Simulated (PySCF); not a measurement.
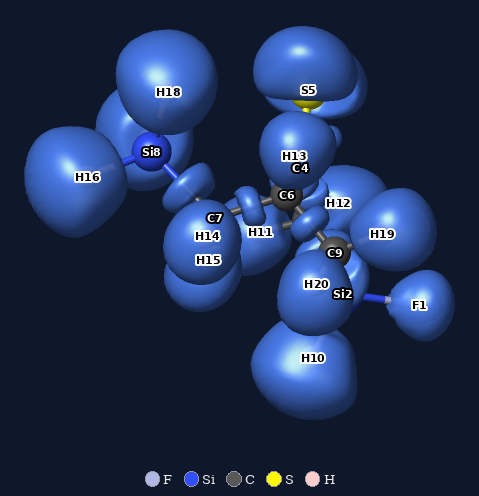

*C5H11FSSi2. Isosurface of the electron localisation function at 0.8 (blue), seen at an oblique angle. Core shells and regions of very low density are left out.*

Geometry: GFN2-xTB.

These are results of PBE0/pcSseg-1, SCF density, gas phase, non-relativistic (PySCF 2.14.0), not measurements.

Input file:

```
{"job": {"kind": "nmr", "xc": "PBE0", "basis": "pcSseg-1"}, "charge": 0, "multiplicity": 1}
F     -3.686495    -0.573573     0.073382
Si    -2.235546    -0.026474     0.525400
C     -1.411266     0.930753    -0.900381
C     -0.321398     0.028367    -1.372486
S      0.172628    -0.040712    -2.915900
C      0.243134    -0.849914    -0.296546
C      1.165163    -0.034131     0.619334
Si     2.609481     0.822863    -0.289049
C     -0.947312    -1.421774     0.496410
H     -2.479053     0.700324     1.758296
H     -0.957619     1.856040    -0.538400
H     -2.064999     1.209589    -1.725931
H      0.833180    -1.650604    -0.752331
H      1.566248    -0.710866     1.376847
H      0.567107     0.706679     1.155031
H      3.537549     1.303093     0.737156
H      2.104905     1.964477    -1.052215
H      3.271303    -0.142243    -1.162461
H     -1.355990    -2.287115    -0.030361
H     -0.616169    -1.774099     1.471777
```

Run with:

```sh
OMP_NUM_THREADS=1 python probes_run.py task.json out
```

Q: What do the ELF domains correspond to?

A: At this value the surface marks out four regions between bonded C–C atoms (shared pairs), one region between bonded C–S atoms (shared pairs), three regions between bonded C–Si atoms (shared pairs), eleven regions around hydrogen nuclei, one ring or bowl of non-bonding electrons around S and one region wrapped around F (its lone pairs, merged into a ring or cap).

Values along some short contacts:
C–C (1.49 Å): the ELF peaks at about 0.95 between the atoms (localised, covalent bonding). Si–F (1.62 Å): the ELF peaks at about 0.85 in the valence shell of F, 0.6 Å from its nucleus, and is about 0.50 at the midpoint.

Timing: the PBE0/pcSseg-1 NMR shielding run behind this (20 atoms in its input) took 2.3 min (wall time) on one thread of Arm Neoverse N1, with a peak memory of 1 GiB. The host was shared with other jobs.
